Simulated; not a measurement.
# C3H7AuNP (SMILES C[PH](C)->[Au][C]#N): what the fields show

The calculation's input:

```
crystal:
  periodic: [false, false, false]
  atoms:
    - {symbol: Au, position_ang: [0.364010, -0.546830, -1.916160]}
    - {symbol: P, position_ang: [0.288740, -0.441800, 0.356670]}
    - {symbol: C, position_ang: [0.989760, 1.085750, 1.070970]}
    - {symbol: C, position_ang: [-1.400330, -0.461770, 1.048480]}
    - {symbol: H, position_ang: [0.880490, -1.369460, 1.207880]}
    - {symbol: H, position_ang: [2.056330, 1.125340, 0.852820]}
    - {symbol: H, position_ang: [0.830930, 1.130810, 2.148320]}
    - {symbol: H, position_ang: [0.507030, 1.939300, 0.592710]}
    - {symbol: H, position_ang: [-1.975320, 0.333000, 0.571030]}
    - {symbol: H, position_ang: [-1.870870, -1.416100, 0.814010]}
    - {symbol: H, position_ang: [-1.390520, -0.309720, 2.127620]}
    - {symbol: C, position_ang: [0.357360, -0.537530, -3.861890]}
    - {symbol: N, position_ang: [0.362400, -0.530980, -5.012450]}
basis:
  gaussian:
    orbitals: def2-SVP
hamiltonian:
  xc: hf
accuracy: high
output: {forces: true, orbitals: {seedname: orbitals}}
```

Launched as:

```sh
dft run molecule.yaml --threads 1 --pin off --max-ram 3480MiB --events-out events.jsonl --progress --plain --runs-dir runs
```

Geometry: GFN2-xTB; core potentials replace the inner electrons of Au.

Method: isolated molecule in a Gaussian basis; Hartree-Fock.

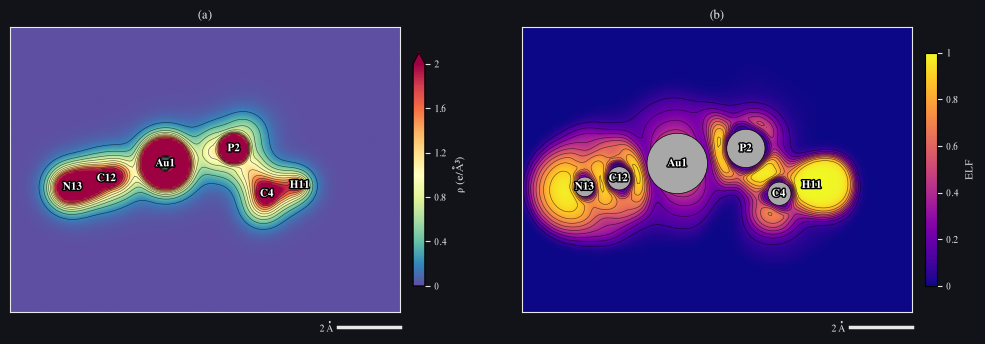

Figure 1. (a) electron density; (b) ELF on the plane of atoms Au1, P2 and C4. Grey discs cover the atomic cores in the ELF map.

Interpret the plot.

Answer. The section cuts through Au, P, C, H and N sites. C–N (1.15 Å): the density is about 3.7 e/Å³ at the midpoint; the ELF peaks at about 0.90 between the atoms; a multiple bond. C–P (1.83 Å): ρ at the midpoint is about 1.2 e/Å³; the ELF peaks at about 1 between the atoms: a covalent bond. C–Au (1.95 Å): the density is about 1.1 e/Å³ at the midpoint; the ELF peaks at about 0.95 in the valence shell of C, 0.6 Å from its nucleus, and is about 0.30 at the midpoint. P–Au (2.28 Å): ρ at the midpoint is about 0.77 e/Å³; the ELF peaks at about 0.90 between the atoms. C–H (1.09 Å): ρ is about 2 e/Å³ halfway; the ELF climbs to about 1 towards the hydrogen, as it does in any bond to H: a covalent bond by its length. The ELF also peaks beside N13, away from the bonds: lone-pair regions.

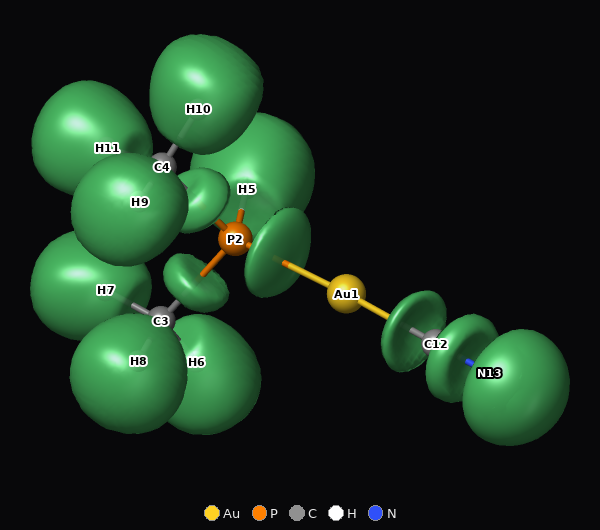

Figure 2. Isosurface of the electron localisation function at 0.8 (green), seen at a tilt. Core shells and regions of very low density are left out.

Identify the bonds, lone pairs and shells in this picture.

Answer. At this value the surface marks out one region between bonded C–N atoms (shared pairs), two regions between bonded C–P atoms (shared pairs), seven regions around hydrogen nuclei, one lobe of the valence shell of C pointing towards Au (polar bonds), one lobe of the valence shell of P pointing towards Au (polar bonds) and one lobe on N, pointing away from the bonds (lone pairs).

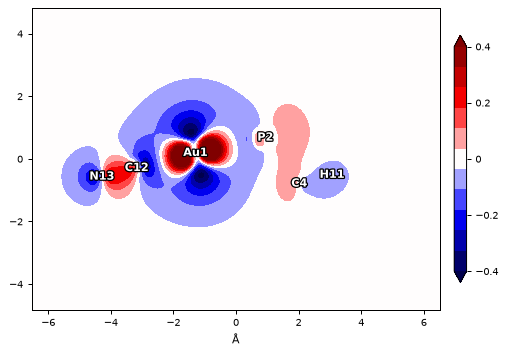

Figure 3. The HOMO on the plane of atoms Au1, P2 and C4 (values in Å⁻³ᐟ²; the overall sign is arbitrary).

What is the character of this orbital?

Answer. It lies mainly on Au1 (about 80 %) and C12 (about 10 %). Its energy is −10.74 eV.

Cost: the run behind this (13 atoms in its input) took 23 s on one thread of Intel Xeon at 2.7 GHz. The host was shared with other jobs. The program was a development build.
